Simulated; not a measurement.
**Single-point calculation of Al₄₇O₇₂ (charge −3) (part 1 of 2)**

The run: single-point calculation of Al₄₇O₇₂ (defect cell, 119 atoms in the cell, total charge −3). Method and program: DFT, HSE06, PAW, plane waves (unnamed code).

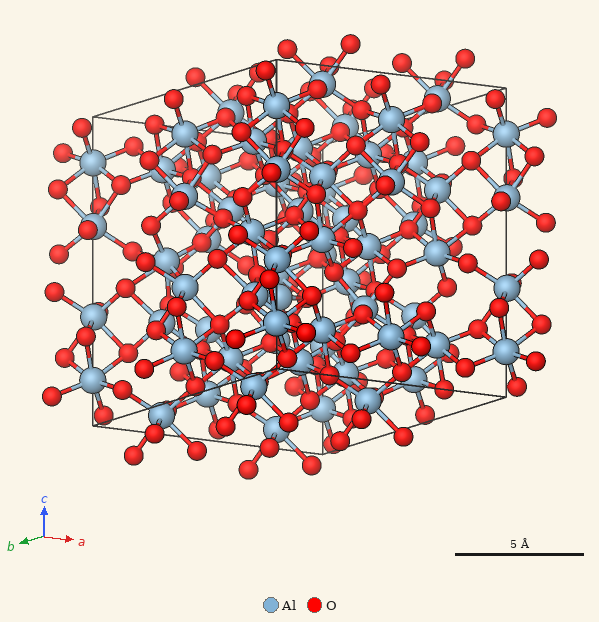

The input geometry (ball-and-stick view of the cell of the calculation, seen at an oblique angle; bonded neighbours outside the cell are drawn too). An atom can appear more than once, as a periodic image.

**Key numbers**

| quantity | value |
| --- | --- |
| outcome | converged |
| electrons treated | 576 |
| free energy | −66276.3560 eV |
| Fermi energy | 11.076 eV |
| largest force (length of the vector) | 0.296 eV/Å |
| hardware | 1 × NVIDIA H100 80GB HBM3, 4 threads of AMD EPYC, 45 GiB of memory available, shared host |
| wall time | 43 s (CPU time 98 s) |
| peak memory | 3.3 GiB |

The cell is charged and computed with a neutralising background, so its energy and pressure depend on the cell and aren't those of a real crystal. The k-point mesh is coarse for a cell of this size, so the results may not be converged.

**Input**
```yaml
crystal:
  lattice:
    - [9.547862, 0.000000, 0.000000]
    - [-4.773931, 8.268691, 0.000000]
    - [0.000000, 0.000000, 13.013576]
  atoms:
    - { symbol: Al, position: [0.331608, 0.165372, 0.185937] }
    - { symbol: Al, position: [0.330597, 0.666347, 0.185401] }
    - { symbol: Al, position: [0.834947, 0.172576, 0.185431] }
    - { symbol: Al, position: [0.831392, 0.665065, 0.183754] }
    - { symbol: Al, position: [0.168051, 0.334137, 0.019445] }
    - { symbol: Al, position: [0.165507, 0.832771, 0.017933] }
    - { symbol: Al, position: [0.665496, 0.333656, 0.019039] }
    - { symbol: Al, position: [0.665829, 0.832445, 0.019018] }
    - { symbol: Al, position: [0.168940, 0.329291, 0.314547] }
    - { symbol: Al, position: [0.161878, 0.827169, 0.316765] }
    - { symbol: Al, position: [0.655716, 0.339765, 0.316891] }
    - { symbol: Al, position: [0.683773, 0.854238, 0.312110] }
    - { symbol: Al, position: [0.165035, 0.342932, 0.520448] }
    - { symbol: Al, position: [0.177596, 0.821889, 0.516560] }
    - { symbol: Al, position: [0.661604, 0.330482, 0.517547] }
    - { symbol: Al, position: [0.661588, 0.831276, 0.520938] }
    - { symbol: Al, position: [0.003842, 0.000475, 0.352963] }
    - { symbol: Al, position: [0.000595, 0.498759, 0.355295] }
    - { symbol: Al, position: [0.496849, 0.991525, 0.355604] }
    - { symbol: Al, position: [0.999577, 0.000260, 0.147531] }
    - { symbol: Al, position: [0.998157, 0.500822, 0.150092] }
    - { symbol: Al, position: [0.499671, 0.001956, 0.149634] }
    - { symbol: Al, position: [0.498949, 0.495012, 0.158583] }
    - { symbol: Al, position: [0.002432, 0.999706, 0.645416] }
    - { symbol: Al, position: [0.997514, 0.498204, 0.649612] }
    - { symbol: Al, position: [0.498790, 0.998774, 0.649743] }
    - { symbol: Al, position: [0.500045, 0.497254, 0.648408] }
    - { symbol: Al, position: [0.999897, 0.999740, 0.851113] }
    - { symbol: Al, position: [0.000729, 0.500206, 0.851827] }
    - { symbol: Al, position: [0.498970, 0.997872, 0.851608] }
    - { symbol: Al, position: [0.498883, 0.500047, 0.851265] }
    - { symbol: Al, position: [0.332257, 0.164534, 0.683491] }
    - { symbol: Al, position: [0.332863, 0.664080, 0.667503] }
    - { symbol: Al, position: [0.833191, 0.165393, 0.685257] }
    - { symbol: Al, position: [0.833388, 0.666962, 0.684989] }
    - { symbol: Al, position: [0.332182, 0.167239, 0.479606] }
    - { symbol: Al, position: [0.480783, 0.587698, 0.384179] }
    - { symbol: Al, position: [0.831258, 0.165871, 0.481511] }
    - { symbol: Al, position: [0.839701, 0.666894, 0.482289] }
    - { symbol: Al, position: [0.333015, 0.166327, 0.981564] }
    - { symbol: Al, position: [0.333578, 0.666257, 0.982089] }
    - { symbol: Al, position: [0.833171, 0.166621, 0.981189] }
    - { symbol: Al, position: [0.831749, 0.665969, 0.981161] }
    - { symbol: Al, position: [0.167302, 0.334820, 0.813316] }
    - { symbol: Al, position: [0.167201, 0.831294, 0.813123] }
    - { symbol: Al, position: [0.665817, 0.332107, 0.814993] }
    - { symbol: Al, position: [0.664762, 0.831892, 0.813640] }
    - { symbol: O, position: [0.151581, 0.996931, 0.248673] }
    - { symbol: O, position: [0.150852, 0.498096, 0.248563] }
    - { symbol: O, position: [0.655515, 0.005379, 0.246795] }
    - { symbol: O, position: [0.658068, 0.500287, 0.242588] }
    - { symbol: O, position: [0.332184, 0.012308, 0.082778] }
    - { symbol: O, position: [0.335025, 0.515676, 0.084090] }
    - { symbol: O, position: [0.832788, 0.014286, 0.082415] }
    - { symbol: O, position: [0.835158, 0.514265, 0.079374] }
    - { symbol: O, position: [0.998669, 0.151931, 0.248080] }
    - { symbol: O, position: [0.998380, 0.653925, 0.245058] }
    - { symbol: O, position: [0.497928, 0.151900, 0.249619] }
    - { symbol: O, position: [0.501044, 0.659093, 0.251795] }
    - { symbol: O, position: [0.336706, 0.339836, 0.241904] }
    - { symbol: O, position: [0.347315, 0.847132, 0.249481] }
    - { symbol: O, position: [0.844076, 0.348243, 0.249959] }
    - { symbol: O, position: [0.848615, 0.848983, 0.247105] }
    - { symbol: O, position: [0.177253, 0.162984, 0.080101] }
    - { symbol: O, position: [0.179737, 0.666596, 0.082759] }
    - { symbol: O, position: [0.680058, 0.167386, 0.082460] }
    - { symbol: O, position: [0.678283, 0.666397, 0.083380] }
    - { symbol: O, position: [0.181081, 0.010746, 0.583134] }
    - { symbol: O, position: [0.167710, 0.500892, 0.594358] }
    - { symbol: O, position: [0.679843, 0.012506, 0.584128] }
    - { symbol: O, position: [0.682412, 0.512932, 0.585495] }
    - { symbol: O, position: [0.163738, 0.174545, 0.416247] }
    - { symbol: O, position: [0.152218, 0.680796, 0.412340] }
    - { symbol: O, position: [0.662944, 0.173499, 0.417857] }
    - { symbol: O, position: [0.682218, 0.690517, 0.418829] }
    - { symbol: O, position: [0.004219, 0.327031, 0.416285] }
    - { symbol: O, position: [0.010590, 0.835048, 0.415814] }
    - { symbol: O, position: [0.513379, 0.329240, 0.420681] }
    - { symbol: O, position: [0.526649, 0.826138, 0.409243] }
    - { symbol: O, position: [0.013555, 0.179868, 0.916987] }
    - { symbol: O, position: [0.013013, 0.680290, 0.916670] }
    - { symbol: O, position: [0.513643, 0.179399, 0.917143] }
    - { symbol: O, position: [0.513547, 0.680400, 0.917376] }
    - { symbol: O, position: [0.994020, 0.341978, 0.755046] }
    - { symbol: O, position: [0.000331, 0.846857, 0.750771] }
    - { symbol: O, position: [0.499251, 0.345261, 0.750958] }
    - { symbol: O, position: [0.500069, 0.845878, 0.750542] }
    - { symbol: O, position: [0.484600, 0.317744, 0.081930] }
    - { symbol: O, position: [0.486318, 0.820994, 0.083578] }
    - { symbol: O, position: [0.986091, 0.320469, 0.082927] }
    - { symbol: O, position: [0.985100, 0.820088, 0.081451] }
    - { symbol: O, position: [0.486483, 0.166145, 0.587114] }
    - { symbol: O, position: [0.495966, 0.661888, 0.585841] }
    - { symbol: O, position: [0.984919, 0.165686, 0.584414] }
    - { symbol: O, position: [0.986410, 0.666190, 0.584698] }
    - { symbol: O, position: [0.330793, 0.317581, 0.584458] }
    - { symbol: O, position: [0.335289, 0.827171, 0.591800] }
    - { symbol: O, position: [0.828955, 0.316964, 0.585254] }
    - { symbol: O, position: [0.834189, 0.820387, 0.585092] }
    - { symbol: O, position: [0.291291, 0.466376, 0.416953] }
    - { symbol: O, position: [0.320309, 0.984295, 0.417105] }
    - { symbol: O, position: [0.817044, 0.483959, 0.417215] }
    - { symbol: O, position: [0.826508, 0.992350, 0.415555] }
    - { symbol: O, position: [0.319245, 0.333134, 0.916790] }
    - { symbol: O, position: [0.319291, 0.832417, 0.917623] }
    - { symbol: O, position: [0.818915, 0.333256, 0.917097] }
    - { symbol: O, position: [0.819316, 0.833427, 0.916864] }
    - { symbol: O, position: [0.347550, 0.002896, 0.754388] }
    - { symbol: O, position: [0.348549, 0.500118, 0.750788] }
    - { symbol: O, position: [0.846646, 0.998864, 0.750754] }
    - { symbol: O, position: [0.845561, 0.499280, 0.751309] }
    - { symbol: O, position: [0.152449, 0.152390, 0.750296] }
    - { symbol: O, position: [0.151301, 0.650834, 0.751865] }
    - { symbol: O, position: [0.653169, 0.151868, 0.751529] }
    - { symbol: O, position: [0.655670, 0.651762, 0.753495] }
    - { symbol: O, position: [0.166729, 0.485806, 0.917900] }
    - { symbol: O, position: [0.166299, 0.985576, 0.916529] }
    - { symbol: O, position: [0.665050, 0.485276, 0.916767] }
    - { symbol: O, position: [0.666159, 0.985880, 0.917169] }
  symmetry: { detect: false }
kpoints:
  mp_grid: { grid: [1, 1, 1], shift: [0.25, 0.25, 0.25] }
hamiltonian:
  xc: hse06
total_charge: -3
scf:
  occupations: { method: fermi_dirac, width: 0.01 }
output:
  forces: true
  eigenvalues: true
  populations: true
  charged_corrections: { epsilon: 10 }
  eigenstates: { kpoints: [[0.25, 0.25, 0.25]], e_range: [-6.0, 6.0], localisation: true }
```

Launch command:
```bash
dft run in.yaml --threads 4 --pin off --max-ram 42750MiB --runs-dir r --events-out ev --progress --plain --backend cuda --devices 0, --max-vram 37GiB
```

**The program's output**
```
Pseudopotentials: kind: paw
Functional definition: HSE06
  parameter a = 0.25
  parameter omega = 0.11/bohr
  exchange = pbe_x - a*pbe_x_sr(omega) + a*exact_x_sr(omega)
  correlation = pbe_c
Crystal: 119 atoms, lattice volume = 1027.400 Å³
Basis set: ecut = 420 eV, 20023 PW (Γ), exchange–correlation on 128×128×180 points (8 copies of the dense FFT grid, shifted against one another)
Bands: 407, of which v1, the nominal top of the filled ones, is band 288 counted from 1 (287 counted from 0)
Symmetry: 1 space group operations
k-points: 1
Non-local potential: Al, projectors of the file, l = 0: 2, l = 1: 2, l = 2: 1
Non-local potential: O, projectors of the file, l = 0: 2, l = 1: 2, l = 2: 1
PAW form: soft (Blöchl's): semilocal exchange-correlation on the pseudo side does not see the compensation charge
PAW frozen core: Al, regenerated for the run's functional, and the local potential with it (the file was generated under x = pbe(κ = 0.804, μ = 0.2195149727645171), c = pbe(β = 0.06672455060314922))
PAW frozen core: O, regenerated for the run's functional, and the local potential with it (the file was generated under x = pbe(κ = 0.804, μ = 0.2195149727645171), c = pbe(β = 0.06672455060314922))
PAW one-centre angular grid: Al, 110 points (default); XC on 64 Gauss nodes
PAW one-centre angular grid: O, 110 points (default); XC on 96 Gauss nodes
Initial density: superposition of atomic densities (neutral atoms scaled as one to the charged cell's electrons: chi_scale 0, normalization atom), corrected by the library's trained network
Initial wavefunctions: pseudopotential atomic-orbital guess
Functional: x = pbe(κ = 0.804, μ = 0.2195149727645171), c = pbe(β = 0.06672455060314922), warm-up for x = pbe(κ = 0.804, μ = 0.2195149727645171) + 0.25 (exact − pbe) at short range (hse, ω = 0.20786987370883472 Å⁻¹), c = pbe(β = 0.06672455060314922); HSE06 as pw.x's `hse` composes it (authors' and Libxc's form: `xc: wpbeh`)
SCF iter   1: F=—  HF=-66260.091514 eV  |F-HF|=—  |Δ(HF+E_count)|=         —  Δρ=1.11e-2  dr2=1.08e0  ethr=1.77e-3  ⟨swp⟩=14.0  Hψ=2477  notcnv=0
preconditioner: auto → none  [insulator: Δε(μ)=6.426 eV  Ē_g=17.410 eV  σ=0.010 eV  W_gap=1.00  n_scr=262 (ndim 8)  ℏωp=27.8 eV  f_vac=0.001  D(μ)=0.00/eV (n_scr^D=0)]
iter 2 solved again at ethr=1.01e-5 eV; its pass at ethr=1.87e-4 eV (dr2=5.80e-2 eV) is discarded
SCF iter   2: F=—  HF=-66259.801328 eV  |F-HF|=—  |Δ(HF+E_count)|=   2.90e-1  Δρ=1.64e-3  dr2=5.32e-2  ethr=1.01e-5  ⟨swp⟩=7.0  Hψ=2246  notcnv=0  defer=22
SCF iter   3: F=—  HF=-66259.795470 eV  |F-HF|=—  |Δ(HF+E_count)|=   5.86e-3  Δρ=6.83e-4  dr2=8.65e-3  ethr=9.23e-6  ⟨swp⟩=10.0  Hψ=1241  notcnv=0  defer=14
SCF iter   4: F=-66259.794841 eV  HF=-66259.794897 eV  |F-HF|=5.57e-5  |Δ(HF+E_count)|=   5.73e-4  Δρ=1.37e-4  dr2=1.17e-4  ethr=1.50e-6  ⟨swp⟩=9.0  Hψ=1402  notcnv=0  defer=32
SCF 1 stopped early in 4 iterations: F = -66259.794841 eV  dr2 = 1.17e-4
  greatest PAW one-centre occupation: 0.867 electrons in one spin orbital (limit 2), on the O atom at site 99 (counted from 0), in its partial waves of l = 0
Initial density: handed on by an earlier stage of this run
Initial wavefunctions: those handed on with the density
Functional: x = pbe(κ = 0.804, μ = 0.2195149727645171) + 0.25 (exact − pbe) at short range (hse, ω = 0.20786987370883472 Å⁻¹), c = pbe(β = 0.06672455060314922); HSE06 as pw.x's `hse` composes it (authors' and Libxc's form: `xc: wpbeh`)
Exchange kernel: α = 0.2500, screened, ω = 0.2079 Å⁻¹, Wigner–Seitz truncation, v(0) = 896.8962 eV·Å³, q-mesh 1×1×1, nearest image of the exchange supercell L = 9.55 Å, pair-density grid 48×48×64, without the augmentation charges, whose exchange is taken in its separable form (sized by the pseudopotential files, 60×60×90 at the most)
Frozen-core exchange: fock
SCF iter   1: F=—  HF=-66276.317439 eV  |F-HF|=—  |Δ(HF+E_count)|=         —  Δρ=7.61e-3  dr2=3.17e-1  ethr=2.04e-7  ⟨swp⟩=18.0  Hψ=2588  notcnv=0
preconditioner: auto → none  [insulator: Δε(μ)=8.183 eV  Ē_g=20.024 eV  σ=0.010 eV  W_gap=1.00  n_scr=262 (ndim 8)  ℏωp=27.8 eV  f_vac=0.000  D(μ)=0.00/eV (n_scr^D=0)]
SCF iter   2: F=—  HF=-66276.197675 eV  |F-HF|=—  |Δ(HF+E_count)|=   1.20e-1  Δρ=3.67e-3  dr2=6.88e-2  ethr=2.04e-7  ⟨swp⟩=6.0  Hψ=1743  notcnv=0
SCF iter   3: F=—  HF=-66276.362822 eV  |F-HF|=—  |Δ(HF+E_count)|=   1.65e-1  Δρ=1.40e-3  dr2=2.32e-2  ethr=2.04e-7  ⟨swp⟩=8.0  Hψ=1752  notcnv=0
SCF iter   4: F=—  HF=-66276.358537 eV  |F-HF|=—  |Δ(HF+E_count)|=   4.28e-3  Δρ=8.71e-4  dr2=9.62e-3  ethr=2.04e-7  ⟨swp⟩=6.0  Hψ=1717  notcnv=0
SCF iter   5: F=—  HF=-66276.355720 eV  |F-HF|=—  |Δ(HF+E_count)|=   2.82e-3  Δρ=1.68e-4  dr2=4.41e-4  ethr=2.04e-7  ⟨swp⟩=6.0  Hψ=1351  notcnv=0
SCF iter   6: F=-66276.356850 eV  HF=-66276.356881 eV  |F-HF|=3.08e-5  |Δ(HF+E_count)|=   1.16e-3  Δρ=7.54e-5  dr2=5.62e-5  ethr=5.76e-8  ⟨swp⟩=8.0  Hψ=1251  notcnv=0
SCF 2 stopped early in 6 iterations: F = -66276.356850 eV  dr2 = 5.62e-5
  Residual-converged pass: ⟨swp⟩=4.0  Hψ=1168  notcnv=0  max |occ|·‖R‖ = 4.2e-6 eV (tolerance 6.7e-6 eV)  dr2=5.65e-5  dr2_onsite=2.76e-6  max |Δocc| = 0.0e0
  greatest PAW one-centre occupation: 0.871 electrons in one spin orbital (limit 2), on the O atom at site 99 (counted from 0), in its partial waves of l = 0
hybrid outer 1: dexx = +1.908e-1 eV, tail = 2.99e-4 eV
SCF iter   1: F=—  HF=-66276.356004 eV  |F-HF|=—  |Δ(HF+E_count)|=         —  Δρ=4.93e-5  dr2=2.19e-5  ethr=2.60e-7  ⟨swp⟩=12.0  Hψ=1142  notcnv=0
preconditioner: auto → none  [insulator: Δε(μ)=8.156 eV  Ē_g=20.014 eV  σ=0.010 eV  W_gap=1.00  n_scr=262 (ndim 8)  ℏωp=27.8 eV  f_vac=0.001  D(μ)=0.00/eV (n_scr^D=0)]
SCF iter   2: F=—  HF=-66276.356001 eV  |F-HF|=—  |Δ(HF+E_count)|=   2.95e-6  Δρ=1.53e-5  dr2=8.99e-7  ethr=3.31e-9  ⟨swp⟩=4.0  Hψ=941  notcnv=0
SCF iter   3: F=—  HF=-66276.356004 eV  |F-HF|=—  |Δ(HF+E_count)|=   2.25e-6  Δρ=9.79e-6  dr2=5.93e-7  ethr=1.18e-10  ⟨swp⟩=13.0  Hψ=1490  notcnv=0  defer=2
SCF iter   4: F=—  HF=-66276.356004 eV  |F-HF|=—  |Δ(HF+E_count)|=   4.57e-8  Δρ=3.97e-6  dr2=9.38e-8  ethr=9.98e-11  ⟨swp⟩=4.0  Hψ=860  notcnv=0
SCF iter   5: F=-66276.356004 eV  HF=-66276.356004 eV  |F-HF|=4.51e-10  |Δ(HF+E_count)|=   2.22e-8  Δρ=8.67e-7  dr2=7.58e-9  ethr=1.31e-11  ⟨swp⟩=6.0  Hψ=904  notcnv=0
SCF 3 converged in 5 iterations: F = -66276.356004 eV  dr2 = 7.58e-9
  Residual-converged pass: ⟨swp⟩=2.0  Hψ=695  notcnv=0  max |occ|·‖R‖ = 2.1e-6 eV (tolerance 3.4e-6 eV)  dr2=7.51e-9  dr2_onsite=2.85e-10  max |Δocc| = 0.0e0
```

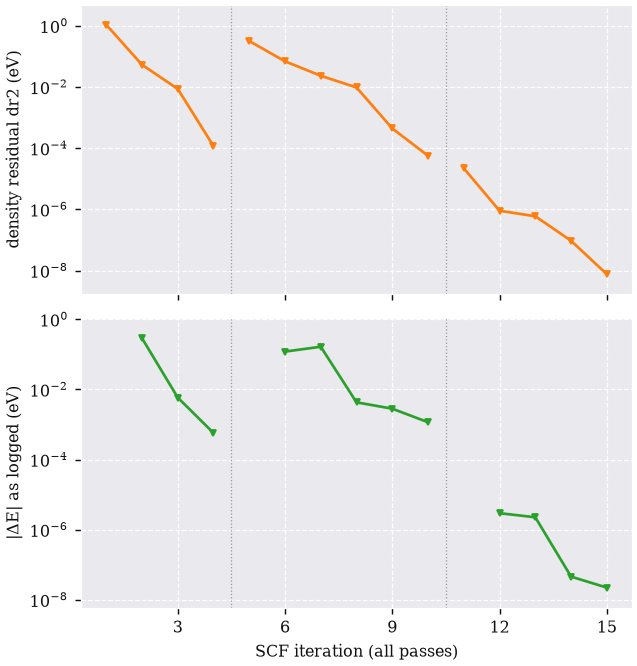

Convergence of the self-consistent field: density residual dr2 and size of the energy change against the SCF iteration. The run starts with a semilocal functional; after that each stretch between dotted lines is one SCF of the hybrid functional between two exact rebuilds of the exchange operator by the outer loop. Early passes are stopped at a loose threshold. The passes take 4, 6 and 5 iterations.

```
hybrid outer 2: dexx = +2.317e-6 eV, tail = 4.31e-8 eV, Δε = 4.59e-3 eV (about 6.85e-5 eV left of the loop's levels), ΔF = 4.52e-3 eV/Å (tail 3.29e-4)
NSCF: frozen V_eff on 1 k-points
hybrid SCF converged: 2 outer / 11 inner (+4 warm-up), last move |dexx| = 2.32e-6 eV, tail = 4.31e-8 eV
Stability not checked: this state was not tested for a lower state beside it, because the functional holds exact exchange (a hybrid, or Hartree-Fock), whose exchange loop this test does not read (fock_operator; see scf.lower_state_search)
Free energy (F): -66276.356004 eV
Harris-Foulkes:  -66276.356004 eV  (|F-HF|=4.51e-10)
Internal energy: -66276.356004 eV  (E = F + TS)
E sigma→0 (E₀):  -66276.356004 eV
Fermi energy:    11.075544 eV
```
